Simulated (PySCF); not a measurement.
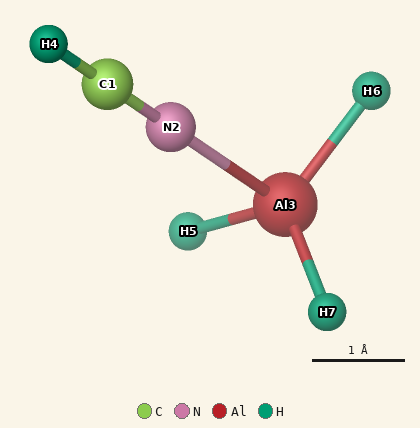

Figure 1. The input geometry (ball-and-stick view, seen at a tilt; atoms are numbered from 1 in the order of the input). Sticks mark near contacts.

**CH$_{4}$AlN: property calculation (part 1 of 2)**

CH$_{4}$AlN, SMILES C#[N+][AlH3-], computed with CASSCF/6-311G**, RHF, sfX2C (PySCF 2.14.0).

The geometry comes from this level: GFN2-xTB. Figures and captions count atoms from 1; the log counts them from 0 in places.

What the program printed
```
PySCF version 2.14.0

[INPUT] num. atoms = 7
[INPUT] num. electrons = 30
[INPUT] charge = 0
[INPUT] spin (= nelec alpha-beta = 2S) = 0
[INPUT] symmetry False subgroup None
[INPUT] Mole.unit = angstrom
[INPUT] Symbol           X                Y                Z      unit          X                Y                Z       unit  Magmom
[INPUT]  1 C     -0.725960000000  -1.719500000000   0.228770000000 AA   -1.371865577389  -3.249384071190   0.432312645517 Bohr   0.0
[INPUT]  2 N     -0.304390000000  -0.672260000000   0.076330000000 AA   -0.575213735056  -1.270387284500   0.144242795088 Bohr   0.0
[INPUT]  3 Al     0.484780000000   1.150880000000  -0.155310000000 AA    0.916101430667   2.174848002239  -0.293493364406 Bohr   0.0
[INPUT]  4 H     -1.120610000000  -2.692910000000   0.372220000000 AA   -2.117645992449  -5.088862378103   0.703393858086 Bohr   0.0
[INPUT]  5 H     -0.078600000000   1.420840000000  -1.589300000000 AA   -0.148532473391   2.684998466827  -3.003341729771 Bohr   0.0
[INPUT]  6 H     -0.233890000000   1.806040000000   1.070950000000 AA   -0.441988043275   3.412920970009   2.023802193103 Bohr   0.0
[INPUT]  7 H      1.978670000000   0.706910000000  -0.003660000000 AA    3.739144390893   1.335866294716  -0.006916397616 Bohr   0.0

nuclear repulsion = 83.9292079076621
number of shells = 44
number of NR pGTOs = 139
number of NR cGTOs = 86
basis = 6-311g**
ecp = {}

******** <class 'pyscf.x2c.sfx2c1e.sfX2C1eRHF'> ********
method = sfX2C1eRHF
initial guess = minao
damping factor = 0
level_shift factor = 0
DIIS = <class 'pyscf.scf.diis.CDIIS'>
diis_start_cycle = 1
diis_space = 8
diis_damp = 0
SCF conv_tol = 1e-09
SCF conv_tol_grad = None
SCF max_cycles = 50
direct_scf = True
direct_scf_tol = 1e-13

******** <class 'pyscf.x2c.sfx2c1e.SpinFreeX2CHelper'> ********
approx = 1e
xuncontract = 1
Set gradient conv threshold to 3.16228e-05
Initial guess from minao.
init E= -336.997463660763
  HOMO = -0.325708006709703  LUMO = 0.0523512577905944  gap/eV = 10.28752
cycle= 1 E= -336.931216299664  delta_E= 0.0662  |g|= 0.448  |ddm|= 1.88
  HOMO = -0.361799515290367  LUMO = 0.0610523401264844  gap/eV = 11.50639
cycle= 2 E= -336.981143319145  delta_E= -0.0499  |g|= 0.326  |ddm|= 0.464
  HOMO = -0.384223663961074  LUMO = 0.0892347999479741  gap/eV = 12.88346
cycle= 3 E= -337.002357643312  delta_E= -0.0212  |g|= 0.0683  |ddm|= 0.202
  HOMO = -0.386754959458518  LUMO = 0.0987420983879294  gap/eV = 13.21105
cycle= 4 E= -337.00385640746  delta_E= -0.0015  |g|= 0.0199  |ddm|= 0.0711
  HOMO = -0.387186071322545  LUMO = 0.0983312761867936  gap/eV = 13.21160
cycle= 5 E= -337.003982165125  delta_E= -0.000126  |g|= 0.00355  |ddm|= 0.0206
  HOMO = -0.387200460003247  LUMO = 0.0982631167065703  gap/eV = 13.21014
cycle= 6 E= -337.003989092847  delta_E= -6.93e-06  |g|= 0.00111  |ddm|= 0.00522
  HOMO = -0.387280039076432  LUMO = 0.0982189257654318  gap/eV = 13.21110
cycle= 7 E= -337.003989478568  delta_E= -3.86e-07  |g|= 0.000186  |ddm|= 0.00131
  HOMO = -0.387293408932091  LUMO = 0.0982122486466162  gap/eV = 13.21128
cycle= 8 E= -337.003989487698  delta_E= -9.13e-09  |g|= 3.15e-05  |ddm|= 0.000232
  HOMO = -0.387293871000956  LUMO = 0.0982116521188903  gap/eV = 13.21128
cycle= 9 E= -337.003989488009  delta_E= -3.11e-10  |g|= 5.56e-06  |ddm|= 4.56e-05
  HOMO = -0.387294364311155  LUMO = 0.0982114190457527  gap/eV = 13.21129
Extra cycle  E= -337.003989488022  delta_E= -1.23e-11  |g|= 2.8e-06  |ddm|= 6.83e-06
converged SCF energy = -337.003989488022

******** <class 'pyscf.mcscf.mc1step.CASSCF'> ********
CAS (3e+3e, 7o), ncore = 12, nvir = 67
max_cycle_macro = 50
max_cycle_micro = 4
conv_tol = 1e-07
conv_tol_grad = None
orbital rotation max_stepsize = 0.02
orbital rotation threshold for CI restart = 0.01
augmented hessian ah_max_cycle = 30
augmented hessian ah_conv_tol = 1e-12
augmented hessian ah_linear dependence = 1e-14
augmented hessian ah_level shift = 1e-08
augmented hessian ah_start_tol = 2.5
augmented hessian ah_start_cycle = 3
augmented hessian ah_grad_trust_region = 3
kf_trust_region = 3
kf_interval = 4
ci_response_space = 4
ci_grad_trust_region = 3
with_dep4 0
natorb = False
canonicalization = True
sorting_mo_energy = False
ao2mo_level = 2
internal_rotation = False
******** <class 'pyscf.fci.addons.SpinPenaltyFCISolver'> ********
max. cycles = 50
conv_tol = 1e-08
davidson only = True
linear dependence = 1e-12
level shift = 0.001
max iter space = 12
nroots = 1
pspace_size = 400
spin = None
CASCI E = -337.004384622107  S^2 = 0.0000000
Set conv_tol_grad to 0.000316228
macro iter   1 ( 12 JK    3 micro), CASSCF E = -337.004866334724  dE = -4.81712617e-04  S^2 = 0.0000000
               |grad[o]|=0.00134  |grad[c]|=0.00726  |ddm|=0.00244  |maxRot[o]|=0.104
macro iter   2 (  7 JK    2 micro), CASSCF E = -337.005365286738  dE = -4.98952014e-04  S^2 = 0.0000000
               |grad[o]|=0.00277  |grad[c]|=0.00204  |ddm|=0.00217  |maxRot[o]|=0.0699
macro iter   3 (  7 JK    2 micro), CASSCF E = -337.006402846044  dE = -1.03755931e-03  S^2 = 0.0000000
               |grad[o]|=0.00459  |grad[c]|=0.00261  |ddm|=0.00473  |maxRot[o]|=0.0699
macro iter   4 ( 21 JK    4 micro), CASSCF E = -337.023441132641  dE = -1.70382866e-02  S^2 = 0.0000000
               |grad[o]|=0.00768  |grad[c]|=0.0851  |ddm|=0.0362  |maxRot[o]|=0.311
macro iter   5 ( 21 JK    4 micro), CASSCF E = -337.057764874438  dE = -3.43237418e-02  S^2 = 0.0000000
               |grad[o]|=0.0355  |grad[c]|=0.132  |ddm|=0.0798  |maxRot[o]|=0.259
macro iter   6 ( 21 JK    4 micro), CASSCF E = -337.077776059361  dE = -2.00111849e-02  S^2 = 0.0000000
               |grad[o]|=0.0444  |grad[c]|=0.0435  |ddm|=0.0482  |maxRot[o]|=0.219
macro iter   7 ( 21 JK    4 micro), CASSCF E = -337.091339261571  dE = -1.35632022e-02  S^2 = 0.0000000
               |grad[o]|=0.032  |grad[c]|=0.0144  |ddm|=0.0458  |maxRot[o]|=0.281
macro iter   8 ( 21 JK    4 micro), CASSCF E = -337.104704981888  dE = -1.33657203e-02  S^2 = 0.0000000
               |grad[o]|=0.0261  |grad[c]|=0.0336  |ddm|=0.0353  |maxRot[o]|=0.299
macro iter   9 ( 21 JK    4 micro), CASSCF E = -337.119327272970  dE = -1.46222911e-02  S^2 = 0.0000000
               |grad[o]|=0.025  |grad[c]|=0.0342  |ddm|=0.032  |maxRot[o]|=0.312
macro iter  10 ( 21 JK    4 micro), CASSCF E = -337.125335860320  dE = -6.00858735e-03  S^2 = 0.0000000
               |grad[o]|=0.0203  |grad[c]|=0.017  |ddm|=0.00923  |maxRot[o]|=0.245
macro iter  11 ( 21 JK    4 micro), CASSCF E = -337.128124189869  dE = -2.78832955e-03  S^2 = 0.0000000
               |grad[o]|=0.00706  |grad[c]|=0.0251  |ddm|=0.00909  |maxRot[o]|=0.269
macro iter  12 ( 15 JK    4 micro), CASSCF E = -337.128461636228  dE = -3.37446360e-04  S^2 = 0.0000000
               |grad[o]|=0.00543  |grad[c]|=0.00234  |ddm|=0.00317  |maxRot[o]|=0.0783
macro iter  13 ( 12 JK    3 micro), CASSCF E = -337.128464162552  dE = -2.52632395e-06  S^2 = 0.0000000
               |grad[o]|=0.00109  |grad[c]|=8.33e-05  |ddm|=0.000402  |maxRot[o]|=0.00565
macro iter  14 (  3 JK    1 micro), CASSCF E = -337.128464169022  dE = -6.46997478e-09  S^2 = 0.0000000
               |grad[o]|=3.28e-05  |grad[c]|=5.87e-05  |ddm|=    0  |maxRot[o]|=0.000338
1-step CASSCF converged in  14 macro (224 JK  47 micro) steps
CASSCF canonicalization
Density matrix diagonal elements [1.98001894 1.94204165 1.94192742 0.00699406 0.05758828 0.05758407
 0.01384558]
CASSCF energy = -337.128464169022
CASCI E = -337.128464169022  E(CI) = -12.9871739101182  S^2 = 0.0000000
E = -337.1284641690 Eh
Dipole moment(X, Y, Z, Debye): -2.66126, -6.36453,  0.86205
 ** Mulliken pop  **
pop of  0 C 1s            1.10874
pop of  0 C 2s            0.88475
pop of  0 C 3s            0.77435
pop of  0 C 4s            0.32196
pop of  0 C 2px           0.17513
pop of  0 C 2py           0.26231
pop of  0 C 2pz           0.15999
pop of  0 C 3px           0.42683
pop of  0 C 3py           0.49050
pop of  0 C 3pz           0.41541
pop of  0 C 4px           0.23250
pop of  0 C 4py           0.10502
pop of  0 C 4pz           0.25440
pop of  0 C 3dxy          0.02086
pop of  0 C 3dyz          0.02115
pop of  0 C 3dz^2         0.00635
pop of  0 C 3dxz          0.00382
pop of  0 C 3dx2-y2       0.02046
pop of  1 N 1s            1.10212
pop of  1 N 2s            0.89262
pop of  1 N 3s            0.90301
pop of  1 N 4s            0.87235
pop of  1 N 2px           0.21839
pop of  1 N 2py           0.28807
pop of  1 N 2pz           0.20643
pop of  1 N 3px           0.53255
pop of  1 N 3py           0.66027
pop of  1 N 3pz           0.51035
pop of  1 N 4px           0.41419
pop of  1 N 4py           0.37543
pop of  1 N 4pz           0.42047
pop of  1 N 3dxy          0.01021
pop of  1 N 3dyz          0.01044
pop of  1 N 3dz^2         0.00323
pop of  1 N 3dxz          0.00176
pop of  1 N 3dx2-y2       0.01029
pop of  2 Al 1s           0.80831
pop of  2 Al 2s           1.16309
pop of  2 Al 3s           0.99601
pop of  2 Al 4s           1.00019
pop of  2 Al 5s           0.65127
pop of  2 Al 6s           0.18046
pop of  2 Al 2px          0.70954
pop of  2 Al 2py          0.70151
pop of  2 Al 2pz          0.71136
pop of  2 Al 3px          1.27047
pop of  2 Al 3py          1.27510
pop of  2 Al 3pz          1.26942
pop of  2 Al 4px          0.22326
pop of  2 Al 4py          0.12238
pop of  2 Al 4pz          0.24603
pop of  2 Al 5px          0.24296
pop of  2 Al 5py          0.07190
pop of  2 Al 5pz          0.28125
pop of  2 Al 6px          0.01227
pop of  2 Al 6py          0.00542
pop of  2 Al 6pz          0.01418
pop of  2 Al 3dxy         0.02827
pop of  2 Al 3dyz         0.01947
pop of  2 Al 3dz^2        0.05141
pop of  2 Al 3dxz         0.03469
pop of  2 Al 3dx2-y2      0.03384
pop of  3 H 1s            0.24908
pop of  3 H 2s            0.46792
pop of  3 H 3s            0.00012
pop of  3 H 2px           0.00740
pop of  3 H 2py           0.01950
pop of  3 H 2pz           0.00533
pop of  4 H 1s            0.23510
pop of  4 H 2s            0.61880
pop of  4 H 3s            0.47568
pop of  4 H 2px           0.00101
pop of  4 H 2py           0.00029
pop of  4 H 2pz           0.00503
pop of  5 H 1s            0.23506
pop of  5 H 2s            0.61872
pop of  5 H 3s            0.47680
pop of  5 H 2px           0.00146
pop of  5 H 2py           0.00110
pop of  5 H 2pz           0.00375
pop of  6 H 1s            0.23497
pop of  6 H 2s            0.61863
pop of  6 H 3s            0.47721
pop of  6 H 2px           0.00537
pop of  6 H 2py           0.00057
pop of  6 H 2pz           0.00036
 ** Mulliken atomic charges  **
charge of    0C =      0.31549
charge of    1N =     -0.43219
charge of    2Al =      0.87598
charge of    3H =      0.25064
charge of    4H =     -0.33591
charge of    5H =     -0.33689
charge of    6H =     -0.33712
Traceless quadrupole moment (Debye*A):

IAO charges [ 0.1272 -0.1422  0.618   0.2504 -0.2842 -0.2846 -0.2846]
Dipole moment(X, Y, Z, Debye): -2.55318, -6.08888,  0.81987
Natural occ [1.98040456 1.94200423 1.94198049 0.05754716 0.05752442 0.01790309
 0.00263605]
Natural orbital (expansion on meta-Lowdin AOs) in CAS space
               #1        #2        #3        #4        #5
0 C 1s          -0.00170  -0.00000   0.00002  -0.00001   0.00000
0 C 2s          -0.36758   0.00024  -0.00132   0.00132   0.00023
0 C 3s           0.06509   0.00014   0.00015  -0.00024   0.00015
0 C 4s          -0.01286  -0.00003  -0.00004   0.00010  -0.00006
0 C 2px          0.18881   0.15825   0.59477  -0.66291   0.17551
0 C 2py          0.46947   0.02941  -0.26005   0.28969   0.03354
0 C 2pz         -0.06810   0.64294  -0.13457   0.14871   0.71675
0 C 3px          0.02687   0.00626   0.02348  -0.04720   0.01260
0 C 3py         -0.06749  -0.00123   0.01015  -0.02047  -0.00273
0 C 3pz         -0.00996   0.02529  -0.00531   0.01061   0.05089
0 C 4px          0.00522  -0.00031  -0.00123  -0.00097   0.00024
0 C 4py          0.01279  -0.00002   0.00058   0.00058   0.00001
0 C 4pz         -0.00181  -0.00133   0.00028   0.00022   0.00109
0 C 3dxy         0.01495   0.00927   0.02661  -0.02351   0.00823
0 C 3dyz        -0.00539   0.03452  -0.00521   0.00457   0.03092
0 C 3dz^2       -0.01208  -0.00875   0.00194  -0.00160  -0.00784
0 C 3dxz        -0.00215   0.01281  -0.00768   0.00683   0.01174
0 C 3dx2-y2     -0.01572   0.00179   0.02689  -0.02446   0.00170
1 N 1s          -0.00059  -0.00005  -0.00006  -0.00001   0.00001
1 N 2s          -0.24922   0.00290   0.00328   0.00138  -0.00138
1 N 3s           0.06934  -0.00008  -0.00002  -0.00113   0.00105
1 N 4s          -0.01457   0.00002   0.00001   0.00029  -0.00027
1 N 2px         -0.26615   0.17714   0.66685   0.59079  -0.15593
1 N 2py         -0.65590   0.03143  -0.29404  -0.25949  -0.02865
1 N 2pz          0.09519   0.72227  -0.15070  -0.13253  -0.63929
1 N 3px         -0.01222   0.00153   0.00621   0.09939  -0.02600
1 N 3py         -0.02995   0.00001  -0.00303  -0.04454  -0.00410
1 N 3pz          0.00420   0.00683  -0.00141  -0.02226  -0.10797
1 N 4px          0.00089  -0.00137  -0.00513   0.01886  -0.00495
1 N 4py          0.00185  -0.00027   0.00221  -0.00834  -0.00081
1 N 4pz         -0.00018  -0.00553   0.00116  -0.00422  -0.02047
1 N 3dxy         0.03059  -0.00867  -0.02540  -0.00639   0.00212
1 N 3dyz        -0.01127  -0.03338   0.00511   0.00149   0.00907
1 N 3dz^2       -0.02463   0.00858  -0.00163  -0.00002  -0.00226
1 N 3dxz        -0.00451  -0.01185   0.00719   0.00171   0.00338
1 N 3dx2-y2     -0.03209  -0.00188  -0.02612  -0.00774   0.00072
2 Al 1s          0.00010  -0.00001  -0.00001   0.00000  -0.00000
2 Al 2s          0.00113  -0.00005  -0.00004  -0.00000  -0.00000
2 Al 3s          0.03236   0.00009  -0.00004   0.00009  -0.00036
2 Al 4s         -0.01739  -0.00022  -0.00017   0.00057  -0.00066
2 Al 5s          0.00420   0.00002   0.00001  -0.00016   0.00020
2 Al 6s         -0.00166   0.00000   0.00000   0.00005  -0.00006
2 Al 2px         0.00023   0.00004   0.00017   0.00005  -0.00002
2 Al 2py         0.00052  -0.00001  -0.00009  -0.00000  -0.00002
2 Al 2pz        -0.00006   0.00020  -0.00004  -0.00001  -0.00004
2 Al 3px        -0.03080  -0.00679  -0.02705   0.02684  -0.00715
2 Al 3py        -0.07014   0.00056   0.01372  -0.01092  -0.00185
2 Al 3pz         0.00839  -0.03101   0.00602  -0.00609  -0.02851
2 Al 4px        -0.00203   0.00012   0.00071   0.00053  -0.00028
2 Al 4py        -0.00493  -0.00019  -0.00051   0.00008  -0.00034
2 Al 4pz         0.00070   0.00087  -0.00015  -0.00011  -0.00048
2 Al 5px        -0.00355  -0.00032  -0.00119  -0.00612   0.00142
2 Al 5py        -0.00781  -0.00006   0.00053   0.00324  -0.00025
2 Al 5pz         0.00088  -0.00130   0.00027   0.00136   0.00690
2 Al 6px         0.00215   0.00068   0.00268   0.01202  -0.00300
2 Al 6py         0.00398   0.00004  -0.00126  -0.00586  -0.00003
2 Al 6pz        -0.00022   0.00296  -0.00060  -0.00267  -0.01333
2 Al 3dxy       -0.01160   0.00000  -0.00255   0.01437  -0.00657
2 Al 3dyz        0.00367  -0.00689   0.00222   0.00066  -0.01205
2 Al 3dz^2       0.00938   0.00321   0.00329   0.00829  -0.00116
2 Al 3dxz        0.00166   0.00171  -0.00098  -0.00762  -0.01471
2 Al 3dx2-y2     0.01132  -0.00105  -0.00615   0.00879   0.00008
3 H 1s          -0.05278   0.00002   0.00016   0.00073   0.00000
3 H 2s          -0.00499   0.00010   0.00007  -0.00002   0.00009
3 H 3s          -0.01894   0.00002  -0.00003  -0.00000   0.00012
3 H 2px          0.00085   0.00079   0.00296   0.00743  -0.00200
3 H 2py          0.00207   0.00016  -0.00124  -0.00318  -0.00045
3 H 2pz         -0.00033   0.00317  -0.00067  -0.00167  -0.00800
4 H 1s           0.02239   0.03387   0.00697   0.00685  -0.03466
4 H 2s          -0.00196  -0.00327  -0.00065  -0.00021   0.00111
4 H 3s          -0.00451  -0.00209  -0.00044   0.00073  -0.00307
4 H 2px         -0.00006   0.00090   0.00125   0.00291   0.00182
4 H 2py         -0.00248   0.00128  -0.00027  -0.00209   0.00233
4 H 2pz          0.00226   0.00121  -0.00026  -0.00150  -0.00071
5 H 1s           0.02219  -0.02414   0.02586   0.02657   0.02555
5 H 2s          -0.00186   0.00238  -0.00251  -0.00085  -0.00082
5 H 3s          -0.00472   0.00148  -0.00162   0.00220   0.00186
5 H 2px          0.00027  -0.00015   0.00161   0.00112  -0.00301
5 H 2py         -0.00303  -0.00083   0.00039  -0.00286  -0.00135
5 H 2pz         -0.00148   0.00145  -0.00046   0.00173  -0.00159
6 H 1s           0.02191  -0.01138  -0.03406  -0.03588   0.01207
6 H 2s          -0.00176   0.00112   0.00332   0.00105  -0.00035
6 H 3s          -0.00484   0.00069   0.00211  -0.00260   0.00081
6 H 2px         -0.00312   0.00016   0.00073   0.00157  -0.00031
6 H 2py         -0.00132  -0.00042  -0.00185   0.00264  -0.00147
6 H 2pz          0.00008   0.00132  -0.00009  -0.00151  -0.00355
               #6        #7
0 C 1s          -0.00030  -0.00164
0 C 2s           0.62464   0.15787
0 C 3s          -0.03271   0.27924
0 C 4s           0.02324  -0.10562
0 C 2px         -0.14769   0.05103
0 C 2py         -0.36947   0.12518
0 C 2pz          0.05354  -0.01843
0 C 3px         -0.01368   0.09345
0 C 3py          0.03320  -0.23266
0 C 3pz          0.00470  -0.03559
0 C 4px          0.01633   0.05297
0 C 4py          0.04122   0.13049
0 C 4pz         -0.00622  -0.01877
0 C 3dxy         0.00678   0.21460
0 C 3dyz        -0.00235  -0.07978
0 C 3dz^2       -0.00522  -0.17216
0 C 3dxz        -0.00099  -0.03207
0 C 3dx2-y2     -0.00653  -0.22375
1 N 1s          -0.00079  -0.00161
1 N 2s          -0.43237   0.15016
1 N 3s          -0.02132   0.27935
1 N 4s          -0.00872  -0.06668
1 N 2px         -0.17716   0.03162
1 N 2py         -0.43828   0.08044
1 N 2pz          0.06372  -0.01177
1 N 3px         -0.01824  -0.12749
1 N 3py         -0.04612  -0.31110
1 N 3pz          0.00739   0.04288
1 N 4px         -0.00475   0.01033
1 N 4py         -0.01100   0.02768
1 N 4pz          0.00149  -0.00397
1 N 3dxy         0.02272   0.33363
1 N 3dyz        -0.00829  -0.11722
1 N 3dz^2       -0.01824  -0.26761
1 N 3dxz        -0.00335  -0.04745
1 N 3dx2-y2     -0.02366  -0.34504
2 Al 1s          0.00004  -0.00009
2 Al 2s          0.00008  -0.00065
2 Al 3s         -0.04165  -0.06779
2 Al 4s          0.02472  -0.05953
2 Al 5s          0.00199   0.03512
2 Al 6s         -0.00098  -0.01316
2 Al 2px        -0.00016   0.00024
2 Al 2py        -0.00038   0.00057
2 Al 2pz         0.00005  -0.00007
2 Al 3px         0.00942   0.03122
2 Al 3py         0.02142   0.06361
2 Al 3pz        -0.00255  -0.00595
2 Al 4px         0.00068  -0.03684
2 Al 4py         0.00196  -0.08636
2 Al 4pz        -0.00032   0.01120
2 Al 5px        -0.00190  -0.02523
2 Al 5py        -0.00378  -0.05774
2 Al 5pz         0.00034   0.00716
2 Al 6px         0.00023  -0.00518
2 Al 6py        -0.00001  -0.01368
2 Al 6pz         0.00014   0.00219
2 Al 3dxy        0.01946   0.04984
2 Al 3dyz       -0.00519  -0.01322
2 Al 3dz^2      -0.01455  -0.03721
2 Al 3dxz       -0.00227  -0.00586
2 Al 3dx2-y2    -0.01751  -0.04444
3 H 1s           0.13843   0.25039
3 H 2s           0.01629   0.04319
3 H 3s           0.02845  -0.02930
3 H 2px          0.00140   0.00838
3 H 2py          0.00370   0.02082
3 H 2pz         -0.00052  -0.00299
4 H 1s           0.00456  -0.03475
4 H 2s           0.00421   0.00822
4 H 3s           0.00696   0.00610
4 H 2px          0.00034  -0.00204
4 H 2py          0.00383   0.00217
4 H 2pz         -0.00329  -0.00696
5 H 1s           0.00443  -0.03316
5 H 2s           0.00422   0.00841
```

Run time: the PySCF run behind this (7 atoms in its input) took 24 s of wall time on one thread of Arm Neoverse V2. The host was shared, so the time is rough.
